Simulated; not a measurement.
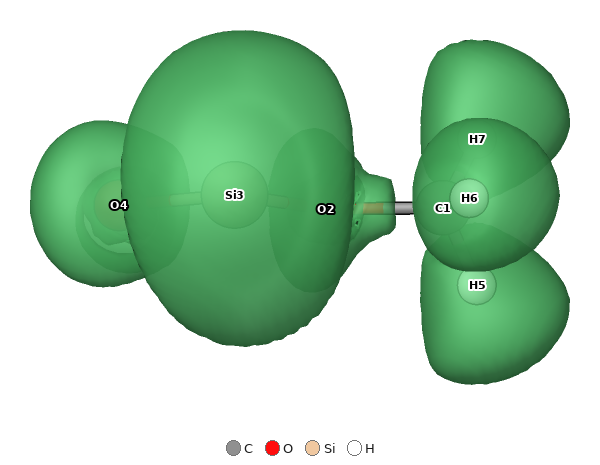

*CH₄O₂Si. Isosurface of the electron localisation function at 0.75 (green), seen from one side. Core shells and regions of very low density are left out.*

The calculation used an electronic-structure code, RHF/6-31G*.

Input

```
crystal:
  periodic: [false, false, false]
  atoms:
    - { symbol: C, position_ang: [-0.433, 1.0007, -0.1912] }
    - { symbol: O, position_ang: [0.7867, 0.4248, -0.0754] }
    - { symbol: Si, position_ang: [0.9599, -0.7408, 1.0735] }
    - { symbol: O, position_ang: [0.5645, -2.1742, 0.4416] }
    - { symbol: H, position_ang: [-0.4191, 1.7765, -1.0266] }
    - { symbol: H, position_ang: [-0.7621, 1.5876, 0.7153] }
    - { symbol: H, position_ang: [-1.2256, 0.3167, -0.468] }
    - { symbol: H, position_ang: [0.6207, -2.2484, -0.525] }
basis:
  gaussian: { orbitals: "6-31G*" }
hamiltonian:
  xc: hf
relax:
  f_tol: 0.02
  max_steps: 50
output:
  orbitals: {}
```

Launched as:

```sh
dft run input.yaml --threads 1 --pin off --max-ram 2048MiB --backend cpu --events-out ev --progress --plain --runs-dir out
```

The fields are those of the relaxed geometry.

> What do the ELF domains correspond to?

The surface consists of three regions around hydrogen nuclei, one region on O in which the atom's valence shell and bonds are merged, one lobe on Si, pointing away from the bonds (lone pairs) and one joined region spread over several atoms (H, O), in which their bonds and any lone pairs are merged.

Values along some short contacts:
C–O (1.40 Å): the ELF peaks at about 0.90 between the atoms; a polar covalent bond. Si–O (1.64 Å): the ELF peaks at about 0.90 between the atoms; a polar covalent bond.

Timing: the run behind this (8 atoms in its input) took 12 s of wall time on one thread of Intel Xeon Platinum 8488C (Sapphire Rapids), with a peak memory of 0.14 GiB. The host was shared, and the program was a development build.
